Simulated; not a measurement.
This input was run:

```
crystal:
  lattice:
    - [2.9170826345, 0.0, 0.0]
    - [-1.4585413173, 2.5262676664, 0.0]
    - [0.0, 0.0, 23.9751106]
  atoms:
    - { symbol: B, position: [0.6666666667, 0.3333333333, 0.3128244172] }
    - { symbol: B, position: [0.3333333333, 0.6666666667, 0.3128244172] }
  periodic: [true, true, false]
basis:
  ecutwfc: 420
kpoints:
  mp_grid: { grid: [24, 24, 1] }
  band_path:
    path:
      - [0.0, 0.0, 0.0]
      - [0.5, 0.0, 0.0]
      - [0.33333333, 0.33333333, 0.0]
      - [0.0, 0.0, 0.0]
    npoints: 14
hamiltonian:
  xc: pbe
scf:
  occupations: { method: gaussian, width: 0.1 }
  n_extra_bands: 6
output:
  forces: true
  stress: true
  eigenvalues: true
  populations: true
  dos: { projected: true, de: 0.02, nscf_kmesh: { grid: [29, 29, 1] } }
  bader: true
  write_density: true
  write_potential: true
  elf: true
  volumetric_format: npy
```

Launched with:
```bash
dft run input.yaml --threads 1 --pin off --max-ram 2560MiB --backend cpu --events-out ev --progress --plain --runs-dir out
```

What will the band structure look like? The path is Γ–M–K–Γ.

A metal: 2 bands cross the Fermi level along this path. Bands cross the Fermi level on Γ–M and K–Γ, and not on M–K. At M the nearest levels lie 0.51 eV below and 1.69 eV above the Fermi level.

The structure is an invented one, so it need not be a known or stable phase.

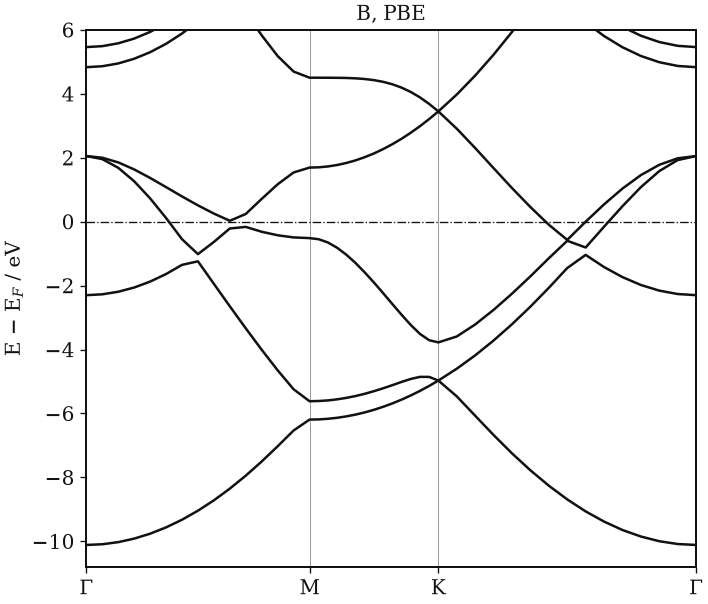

Band structure. Energies are counted from the Fermi level.

Run time: the PBE single point behind this (2 atoms in its input) needed 63 s of wall time on one thread of Arm Neoverse N1, with a peak memory of 0.41 GiB. The host was shared with other jobs. The program was a development build.
